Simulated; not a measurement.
**Molecular dynamics, with input and output: CH$_{3}$AsFNO (part 1 of 3)**

The run: molecular dynamics of CH$_{3}$AsFNO. Method and program: RKS PBE-D4/def2-SVP.

It belongs to a series of runs on one base structure; here: dynamics from the highest image of the converged band. Figures and captions count atoms from 1; the log counts them from 0 in places.

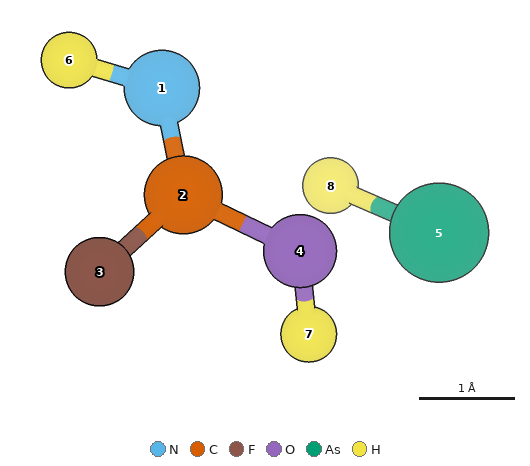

*The structure as given in the input (ball-and-stick view, seen at a tilt; atoms are numbered from 1 in the order of the input).*

Input file
```yaml
crystal:
  periodic: [false, false, false]
  atoms:
    - { symbol: "N", position_ang: [-0.217295, 0.711941, 1.221012] }
    - { symbol: C, position_ang: [0.526245, -0.119801, 0.643525] }
    - { symbol: F, position_ang: [1.175348, -1.161391, 1.20063] }
    - { symbol: O, position_ang: [0.813902, -0.083066, -0.689282] }
    - { symbol: As, position_ang: [-0.62918, 0.559673, -2.223697] }
    - { symbol: H, position_ang: [-0.254485, 0.545667, 2.236008] }
    - { symbol: H, position_ang: [0.438947, -0.882, -1.256622] }
    - { symbol: H, position_ang: [-1.761181, 0.371975, -1.187475] }
basis:
  gaussian: { orbitals: def2-SVP }
hamiltonian:
  xc: pbe
  dispersion: d4
md:
  timestep: 0.5
  n_steps: 200
  ensemble: nve
  temperature: 100.0
  initial_velocities: maxwell_boltzmann
  seed: 4005
```

Run on 2 threads of Arm Neoverse N1, 54 GiB of memory available, shared host.

Command:
```bash
dft run input.yaml --threads 2 --pin off --max-ram 3072MiB --backend cpu --events-out ev --progress --plain --runs-dir out
```

The program's output
```
Engine: dft, aarch64-unknown-linux-gnu
Functional definition: PBE
  parameter kappa = 0.804
  parameter beta = 0.06672455060314922
  exchange = pbe_x(kappa = kappa, mu = beta*pi^2/3)
  correlation = pbe_c(beta = beta)
1158 factors; their error is unknown
mean field evaluation 1: about -68140.7867 eV, gradient 6.4e1 eV
mean field evaluation 2: about -68061.8186 eV, gradient 1.4e2 eV
mean field evaluation 4: about -68145.3030 eV, gradient 3.6e1 eV
mean field evaluation 8: about -68148.4826 eV, gradient 5.2e0 eV
mean field evaluation 16: about -68148.4765 eV, gradient 1.8e-2 eV
mean field -68148.47649781 eV, -2504.4103185981 hartree, gradient 1.3e-5 eV, S^2 0.000000; 0 other end points of the search recorded, 0 dependent functions left out
the calculation of the forces begins
reference -68148.47652474 eV, -2504.4103195876 hartree; 33, 33 occupied and 70, 70 virtual orbitals, 1158 factors
md step     0: t =     0.00 fs  T =   100.0 K  F+E_penalty+E_count = -68148.63847859 eV  E_kin = 0.077556 eV  conserved = -68148.56092259 eV  (35 SCF iters)
these checks for a lower state are left out or cut short: starts, cluster_reference, orbital_swaps, neighbouring_geometries, increment
1158 factors; their error is unknown
mean field evaluation 32: about -68148.4727 eV, gradient 1.5e-5 eV
mean field -68148.47271583 eV, -2504.4101796130 hartree, gradient 1.5e-5 eV, S^2 0.000000; 0 other end points of the search recorded, 0 dependent functions left out
the calculation of the forces begins
reference -68148.47274266 eV, -2504.4101805990 hartree; 33, 33 occupied and 70, 70 virtual orbitals, 1158 factors
md step     1: t =     0.50 fs  T =    95.3 K  F+E_penalty+E_count = -68148.63475608 eV  E_kin = 0.073893 eV  conserved = -68148.56086352 eV  (34 SCF iters)
[... from here on the SCF iterations and repeated set-up lines of each step are left out, up to the last step ...]
md step     2: t =     1.00 fs  T =    82.6 K  F+E_penalty+E_count = -68148.62472776 eV  E_kin = 0.064093 eV  conserved = -68148.56063459 eV  (34 SCF iters)
md step     3: t =     1.50 fs  T =    66.7 K  F+E_penalty+E_count = -68148.61205143 eV  E_kin = 0.051729 eV  conserved = -68148.56032288 eV  (34 SCF iters)
md step     4: t =     2.00 fs  T =    53.5 K  F+E_penalty+E_count = -68148.60158135 eV  E_kin = 0.041500 eV  conserved = -68148.56008178 eV  (34 SCF iters)
md step     5: t =     2.50 fs  T =    47.7 K  F+E_penalty+E_count = -68148.59703312 eV  E_kin = 0.036994 eV  conserved = -68148.56003933 eV  (34 SCF iters)
md step     6: t =     3.00 fs  T =    50.1 K  F+E_penalty+E_count = -68148.59907062 eV  E_kin = 0.038865 eV  conserved = -68148.56020549 eV  (35 SCF iters)
md step     7: t =     3.50 fs  T =    57.6 K  F+E_penalty+E_count = -68148.60515285 eV  E_kin = 0.044686 eV  conserved = -68148.56046698 eV  (35 SCF iters)
md step     8: t =     4.00 fs  T =    65.2 K  F+E_penalty+E_count = -68148.61121590 eV  E_kin = 0.050541 eV  conserved = -68148.56067473 eV  (34 SCF iters)
md step     9: t =     4.50 fs  T =    68.6 K  F+E_penalty+E_count = -68148.61393163 eV  E_kin = 0.053193 eV  conserved = -68148.56073855 eV  (34 SCF iters)
md step    10: t =     5.00 fs  T =    66.4 K  F+E_penalty+E_count = -68148.61213796 eV  E_kin = 0.051480 eV  conserved = -68148.56065825 eV  (35 SCF iters)
md step    11: t =     5.50 fs  T =    59.9 K  F+E_penalty+E_count = -68148.60692511 eV  E_kin = 0.046432 eV  conserved = -68148.56049331 eV  (35 SCF iters)
md step    12: t =     6.00 fs  T =    52.1 K  F+E_penalty+E_count = -68148.60076374 eV  E_kin = 0.040444 eV  conserved = -68148.56031942 eV  (35 SCF iters)
md step    13: t =     6.50 fs  T =    46.6 K  F+E_penalty+E_count = -68148.59633602 eV  E_kin = 0.036139 eV  conserved = -68148.56019751 eV  (35 SCF iters)
md step    14: t =     7.00 fs  T =    45.6 K  F+E_penalty+E_count = -68148.59555464 eV  E_kin = 0.035391 eV  conserved = -68148.56016345 eV  (34 SCF iters)
md step    15: t =     7.50 fs  T =    49.9 K  F+E_penalty+E_count = -68148.59896627 eV  E_kin = 0.038738 eV  conserved = -68148.56022794 eV  (34 SCF iters)
md step    16: t =     8.00 fs  T =    58.3 K  F+E_penalty+E_count = -68148.60556660 eV  E_kin = 0.045189 eV  conserved = -68148.56037803 eV  (35 SCF iters)
md step    17: t =     8.50 fs  T =    67.6 K  F+E_penalty+E_count = -68148.61301317 eV  E_kin = 0.052436 eV  conserved = -68148.56057735 eV  (35 SCF iters)
md step    18: t =     9.00 fs  T =    74.1 K  F+E_penalty+E_count = -68148.61823347 eV  E_kin = 0.057469 eV  conserved = -68148.56076486 eV  (34 SCF iters)
md step    19: t =     9.50 fs  T =    74.2 K  F+E_penalty+E_count = -68148.61841169 eV  E_kin = 0.057548 eV  conserved = -68148.56086337 eV  (34 SCF iters)
md step    20: t =    10.00 fs  T =    66.3 K  F+E_penalty+E_count = -68148.61219448 eV  E_kin = 0.051389 eV  conserved = -68148.56080536 eV  (36 SCF iters)
md step    21: t =    10.50 fs  T =    51.7 K  F+E_penalty+E_count = -68148.60069067 eV  E_kin = 0.040113 eV  conserved = -68148.56057720 eV  (34 SCF iters)
md step    22: t =    11.00 fs  T =    35.3 K  F+E_penalty+E_count = -68148.58759800 eV  E_kin = 0.027341 eV  conserved = -68148.56025659 eV  (34 SCF iters)
md step    23: t =    11.50 fs  T =    23.1 K  F+E_penalty+E_count = -68148.57794328 eV  E_kin = 0.017945 eV  conserved = -68148.55999789 eV  (35 SCF iters)
md step    24: t =    12.00 fs  T =    20.3 K  F+E_penalty+E_count = -68148.57572222 eV  E_kin = 0.015778 eV  conserved = -68148.55994456 eV  (34 SCF iters)
md step    25: t =    12.50 fs  T =    27.9 K  F+E_penalty+E_count = -68148.58175510 eV  E_kin = 0.021629 eV  conserved = -68148.56012620 eV  (35 SCF iters)
md step    26: t =    13.00 fs  T =    42.3 K  F+E_penalty+E_count = -68148.59324833 eV  E_kin = 0.032812 eV  conserved = -68148.56043598 eV  (34 SCF iters)
md step    27: t =    13.50 fs  T =    57.6 K  F+E_penalty+E_count = -68148.60538291 eV  E_kin = 0.044671 eV  conserved = -68148.56071185 eV  (34 SCF iters)
md step    28: t =    14.00 fs  T =    68.2 K  F+E_penalty+E_count = -68148.61376551 eV  E_kin = 0.052925 eV  conserved = -68148.56084059 eV  (34 SCF iters)
md step    29: t =    14.50 fs  T =    71.4 K  F+E_penalty+E_count = -68148.61620611 eV  E_kin = 0.055404 eV  conserved = -68148.56080229 eV  (34 SCF iters)
md step    30: t =    15.00 fs  T =    67.6 K  F+E_penalty+E_count = -68148.61310856 eV  E_kin = 0.052461 eV  conserved = -68148.56064784 eV  (35 SCF iters)
md step    31: t =    15.50 fs  T =    59.7 K  F+E_penalty+E_count = -68148.60674628 eV  E_kin = 0.046293 eV  conserved = -68148.56045348 eV  (35 SCF iters)
md step    32: t =    16.00 fs  T =    51.3 K  F+E_penalty+E_count = -68148.60009102 eV  E_kin = 0.039804 eV  conserved = -68148.56028693 eV  (35 SCF iters)
md step    33: t =    16.50 fs  T =    45.8 K  F+E_penalty+E_count = -68148.59572908 eV  E_kin = 0.035535 eV  conserved = -68148.56019397 eV  (34 SCF iters)
md step    34: t =    17.00 fs  T =    45.0 K  F+E_penalty+E_count = -68148.59511138 eV  E_kin = 0.034916 eV  conserved = -68148.56019554 eV  (34 SCF iters)
md step    35: t =    17.50 fs  T =    48.9 K  F+E_penalty+E_count = -68148.59819922 eV  E_kin = 0.037909 eV  conserved = -68148.56028973 eV  (34 SCF iters)
md step    36: t =    18.00 fs  T =    55.5 K  F+E_penalty+E_count = -68148.60350336 eV  E_kin = 0.043053 eV  conserved = -68148.56044990 eV  (34 SCF iters)
md step    37: t =    18.50 fs  T =    61.8 K  F+E_penalty+E_count = -68148.60853276 eV  E_kin = 0.047909 eV  conserved = -68148.56062345 eV  (34 SCF iters)
md step    38: t =    19.00 fs  T =    64.4 K  F+E_penalty+E_count = -68148.61065216 eV  E_kin = 0.049915 eV  conserved = -68148.56073755 eV  (34 SCF iters)
md step    39: t =    19.50 fs  T =    61.3 K  F+E_penalty+E_count = -68148.60822644 eV  E_kin = 0.047505 eV  conserved = -68148.56072193 eV  (35 SCF iters)
md step    40: t =    20.00 fs  T =    53.0 K  F+E_penalty+E_count = -68148.60167263 eV  E_kin = 0.041122 eV  conserved = -68148.56055075 eV  (34 SCF iters)
md step    41: t =    20.50 fs  T =    43.2 K  F+E_penalty+E_count = -68148.59378114 eV  E_kin = 0.033498 eV  conserved = -68148.56028297 eV  (33 SCF iters)
md step    42: t =    21.00 fs  T =    37.0 K  F+E_penalty+E_count = -68148.58874598 eV  E_kin = 0.028690 eV  conserved = -68148.56005615 eV  (36 SCF iters)
md step    43: t =    21.50 fs  T =    38.7 K  F+E_penalty+E_count = -68148.59005321 eV  E_kin = 0.030043 eV  conserved = -68148.56001024 eV  (34 SCF iters)
md step    44: t =    22.00 fs  T =    49.3 K  F+E_penalty+E_count = -68148.59838992 eV  E_kin = 0.038204 eV  conserved = -68148.56018600 eV  (34 SCF iters)
md step    45: t =    22.50 fs  T =    65.2 K  F+E_penalty+E_count = -68148.61104959 eV  E_kin = 0.050559 eV  conserved = -68148.56049031 eV  (33 SCF iters)
md step    46: t =    23.00 fs  T =    80.6 K  F+E_penalty+E_count = -68148.62331412 eV  E_kin = 0.062547 eV  conserved = -68148.56076674 eV  (34 SCF iters)
md step    47: t =    23.50 fs  T =    90.1 K  F+E_penalty+E_count = -68148.63081449 eV  E_kin = 0.069916 eV  conserved = -68148.56089825 eV  (34 SCF iters)
md step    48: t =    24.00 fs  T =    90.9 K  F+E_penalty+E_count = -68148.63136194 eV  E_kin = 0.070506 eV  conserved = -68148.56085642 eV  (34 SCF iters)
md step    49: t =    24.50 fs  T =    83.5 K  F+E_penalty+E_count = -68148.62545393 eV  E_kin = 0.064766 eV  conserved = -68148.56068772 eV  (34 SCF iters)
md step    50: t =    25.00 fs  T =    71.1 K  F+E_penalty+E_count = -68148.61562720 eV  E_kin = 0.055160 eV  conserved = -68148.56046730 eV  (33 SCF iters)
md step    51: t =    25.50 fs  T =    58.1 K  F+E_penalty+E_count = -68148.60530176 eV  E_kin = 0.045036 eV  conserved = -68148.56026576 eV  (33 SCF iters)
md step    52: t =    26.00 fs  T =    48.4 K  F+E_penalty+E_count = -68148.59765127 eV  E_kin = 0.037517 eV  conserved = -68148.56013414 eV  (34 SCF iters)
md step    53: t =    26.50 fs  T =    44.7 K  F+E_penalty+E_count = -68148.59476401 eV  E_kin = 0.034663 eV  conserved = -68148.56010124 eV  (33 SCF iters)
md step    54: t =    27.00 fs  T =    47.7 K  F+E_penalty+E_count = -68148.59716447 eV  E_kin = 0.036991 eV  conserved = -68148.56017389 eV  (34 SCF iters)
md step    55: t =    27.50 fs  T =    55.9 K  F+E_penalty+E_count = -68148.60371085 eV  E_kin = 0.043376 eV  conserved = -68148.56033436 eV  (35 SCF iters)
md step    56: t =    28.00 fs  T =    66.2 K  F+E_penalty+E_count = -68148.61190599 eV  E_kin = 0.051370 eV  conserved = -68148.56053614 eV  (34 SCF iters)
md step    57: t =    28.50 fs  T =    74.7 K  F+E_penalty+E_count = -68148.61866254 eV  E_kin = 0.057956 eV  conserved = -68148.56070680 eV  (33 SCF iters)
md step    58: t =    29.00 fs  T =    78.2 K  F+E_penalty+E_count = -68148.62145230 eV  E_kin = 0.060686 eV  conserved = -68148.56076657 eV  (33 SCF iters)
md step    59: t =    29.50 fs  T =    75.9 K  F+E_penalty+E_count = -68148.61951692 eV  E_kin = 0.058848 eV  conserved = -68148.56066897 eV  (33 SCF iters)
md step    60: t =    30.00 fs  T =    69.7 K  F+E_penalty+E_count = -68148.61451395 eV  E_kin = 0.054068 eV  conserved = -68148.56044630 eV  (34 SCF iters)
md step    61: t =    30.50 fs  T =    64.1 K  F+E_penalty+E_count = -68148.60994633 eV  E_kin = 0.049728 eV  conserved = -68148.56021846 eV  (34 SCF iters)
md step    62: t =    31.00 fs  T =    63.4 K  F+E_penalty+E_count = -68148.60931048 eV  E_kin = 0.049181 eV  conserved = -68148.56012990 eV  (34 SCF iters)
md step    63: t =    31.50 fs  T =    69.2 K  F+E_penalty+E_count = -68148.61393490 eV  E_kin = 0.053689 eV  conserved = -68148.56024544 eV  (34 SCF iters)
md step    64: t =    32.00 fs  T =    79.3 K  F+E_penalty+E_count = -68148.62202442 eV  E_kin = 0.061526 eV  conserved = -68148.56049804 eV  (35 SCF iters)
md step    65: t =    32.50 fs  T =    88.9 K  F+E_penalty+E_count = -68148.62965985 eV  E_kin = 0.068920 eV  conserved = -68148.56074034 eV  (34 SCF iters)
md step    66: t =    33.00 fs  T =    93.0 K  F+E_penalty+E_count = -68148.63300626 eV  E_kin = 0.072157 eV  conserved = -68148.56084954 eV  (33 SCF iters)
md step    67: t =    33.50 fs  T =    89.5 K  F+E_penalty+E_count = -68148.63021469 eV  E_kin = 0.069425 eV  conserved = -68148.56078968 eV  (34 SCF iters)
md step    68: t =    34.00 fs  T =    79.2 K  F+E_penalty+E_count = -68148.62204596 eV  E_kin = 0.061441 eV  conserved = -68148.56060461 eV  (33 SCF iters)
md step    69: t =    34.50 fs  T =    65.6 K  F+E_penalty+E_count = -68148.61126336 eV  E_kin = 0.050890 eV  conserved = -68148.56037355 eV  (34 SCF iters)
md step    70: t =    35.00 fs  T =    53.2 K  F+E_penalty+E_count = -68148.60142477 eV  E_kin = 0.041252 eV  conserved = -68148.56017246 eV  (34 SCF iters)
md step    71: t =    35.50 fs  T =    45.9 K  F+E_penalty+E_count = -68148.59567749 eV  E_kin = 0.035623 eV  conserved = -68148.56005445 eV  (33 SCF iters)
md step    72: t =    36.00 fs  T =    46.2 K  F+E_penalty+E_count = -68148.59588254 eV  E_kin = 0.035836 eV  conserved = -68148.56004701 eV  (32 SCF iters)
md step    73: t =    36.50 fs  T =    54.2 K  F+E_penalty+E_count = -68148.60215616 eV  E_kin = 0.042004 eV  conserved = -68148.56015249 eV  (32 SCF iters)
md step    74: t =    37.00 fs  T =    67.7 K  F+E_penalty+E_count = -68148.61283208 eV  E_kin = 0.052484 eV  conserved = -68148.56034790 eV  (32 SCF iters)
md step    75: t =    37.50 fs  T =    82.9 K  F+E_penalty+E_count = -68148.62485101 eV  E_kin = 0.064268 eV  conserved = -68148.56058274 eV  (32 SCF iters)
md step    76: t =    38.00 fs  T =    95.2 K  F+E_penalty+E_count = -68148.63459295 eV  E_kin = 0.073812 eV  conserved = -68148.56078131 eV  (32 SCF iters)
md step    77: t =    38.50 fs  T =   100.9 K  F+E_penalty+E_count = -68148.63908429 eV  E_kin = 0.078224 eV  conserved = -68148.56085999 eV  (32 SCF iters)
md step    78: t =    39.00 fs  T =    98.7 K  F+E_penalty+E_count = -68148.63727735 eV  E_kin = 0.076511 eV  conserved = -68148.56076630 eV  (32 SCF iters)
md step    79: t =    39.50 fs  T =    90.6 K  F+E_penalty+E_count = -68148.63079210 eV  E_kin = 0.070265 eV  conserved = -68148.56052675 eV  (32 SCF iters)
md step    80: t =    40.00 fs  T =    81.5 K  F+E_penalty+E_count = -68148.62343061 eV  E_kin = 0.063169 eV  conserved = -68148.56026113 eV  (32 SCF iters)
md step    81: t =    40.50 fs  T =    76.3 K  F+E_penalty+E_count = -68148.61931452 eV  E_kin = 0.059190 eV  conserved = -68148.56012481 eV  (32 SCF iters)
md step    82: t =    41.00 fs  T =    77.8 K  F+E_penalty+E_count = -68148.62055749 eV  E_kin = 0.060359 eV  conserved = -68148.56019853 eV  (33 SCF iters)
md step    83: t =    41.50 fs  T =    84.6 K  F+E_penalty+E_count = -68148.62606409 eV  E_kin = 0.065638 eV  conserved = -68148.56042584 eV  (33 SCF iters)
md step    84: t =    42.00 fs  T =    92.5 K  F+E_penalty+E_count = -68148.63236117 eV  E_kin = 0.071702 eV  conserved = -68148.56065941 eV  (33 SCF iters)
md step    85: t =    42.50 fs  T =    96.7 K  F+E_penalty+E_count = -68148.63579701 eV  E_kin = 0.075027 eV  conserved = -68148.56077001 eV  (33 SCF iters)
md step    86: t =    43.00 fs  T =    95.2 K  F+E_penalty+E_count = -68148.63452865 eV  E_kin = 0.073811 eV  conserved = -68148.56071769 eV  (35 SCF iters)
md step    87: t =    43.50 fs  T =    88.5 K  F+E_penalty+E_count = -68148.62920720 eV  E_kin = 0.068660 eV  conserved = -68148.56054688 eV  (32 SCF iters)
md step    88: t =    44.00 fs  T =    80.0 K  F+E_penalty+E_count = -68148.62236601 eV  E_kin = 0.062026 eV  conserved = -68148.56033969 eV  (32 SCF iters)
md step    89: t =    44.50 fs  T =    73.5 K  F+E_penalty+E_count = -68148.61717735 eV  E_kin = 0.057005 eV  conserved = -68148.56017256 eV  (33 SCF iters)
md step    90: t =    45.00 fs  T =    72.4 K  F+E_penalty+E_count = -68148.61624223 eV  E_kin = 0.056147 eV  conserved = -68148.56009569 eV  (32 SCF iters)
md step    91: t =    45.50 fs  T =    78.2 K  F+E_penalty+E_count = -68148.62076505 eV  E_kin = 0.060635 eV  conserved = -68148.56012982 eV  (32 SCF iters)
md step    92: t =    46.00 fs  T =    90.2 K  F+E_penalty+E_count = -68148.63019708 eV  E_kin = 0.069928 eV  conserved = -68148.56026930 eV  (32 SCF iters)
md step    93: t =    46.50 fs  T =   105.5 K  F+E_penalty+E_count = -68148.64232343 eV  E_kin = 0.081840 eV  conserved = -68148.56048380 eV  (32 SCF iters)
md step    94: t =    47.00 fs  T =   120.0 K  F+E_penalty+E_count = -68148.65377162 eV  E_kin = 0.093055 eV  conserved = -68148.56071686 eV  (33 SCF iters)
md step    95: t =    47.50 fs  T =   129.0 K  F+E_penalty+E_count = -68148.66093862 eV  E_kin = 0.100049 eV  conserved = -68148.56088961 eV  (33 SCF iters)
md step    96: t =    48.00 fs  T =   129.4 K  F+E_penalty+E_count = -68148.66124725 eV  E_kin = 0.100327 eV  conserved = -68148.56091992 eV  (33 SCF iters)
md step    97: t =    48.50 fs  T =   120.7 K  F+E_penalty+E_count = -68148.65440026 eV  E_kin = 0.093637 eV  conserved = -68148.56076318 eV  (33 SCF iters)
md step    98: t =    49.00 fs  T =   106.4 K  F+E_penalty+E_count = -68148.64299007 eV  E_kin = 0.082528 eV  conserved = -68148.56046162 eV  (32 SCF iters)
md step    99: t =    49.50 fs  T =    92.3 K  F+E_penalty+E_count = -68148.63177000 eV  E_kin = 0.071617 eV  conserved = -68148.56015333 eV  (32 SCF iters)
md step   100: t =    50.00 fs  T =    84.5 K  F+E_penalty+E_count = -68148.62551615 eV  E_kin = 0.065512 eV  conserved = -68148.56000396 eV  (32 SCF iters)
md step   101: t =    50.50 fs  T =    85.7 K  F+E_penalty+E_count = -68148.62653751 eV  E_kin = 0.066446 eV  conserved = -68148.56009164 eV  (32 SCF iters)
md step   102: t =    51.00 fs  T =    94.3 K  F+E_penalty+E_count = -68148.63351126 eV  E_kin = 0.073163 eV  conserved = -68148.56034782 eV  (32 SCF iters)
md step   103: t =    51.50 fs  T =   105.6 K  F+E_penalty+E_count = -68148.64249191 eV  E_kin = 0.081878 eV  conserved = -68148.56061429 eV  (32 SCF iters)
md step   104: t =    52.00 fs  T =   114.1 K  F+E_penalty+E_count = -68148.64927937 eV  E_kin = 0.088522 eV  conserved = -68148.56075724 eV  (32 SCF iters)
md step   105: t =    52.50 fs  T =   117.0 K  F+E_penalty+E_count = -68148.65148743 eV  E_kin = 0.090752 eV  conserved = -68148.56073574 eV  (32 SCF iters)
md step   106: t =    53.00 fs  T =   114.3 K  F+E_penalty+E_count = -68148.64925365 eV  E_kin = 0.088661 eV  conserved = -68148.56059262 eV  (32 SCF iters)
```

Cost: the PBE-D4/def2-SVP dynamics run behind this (8 atoms in its input) needed 9.7 min on 2 threads of Arm Neoverse N1. The machine was shared, and the program was a development build.
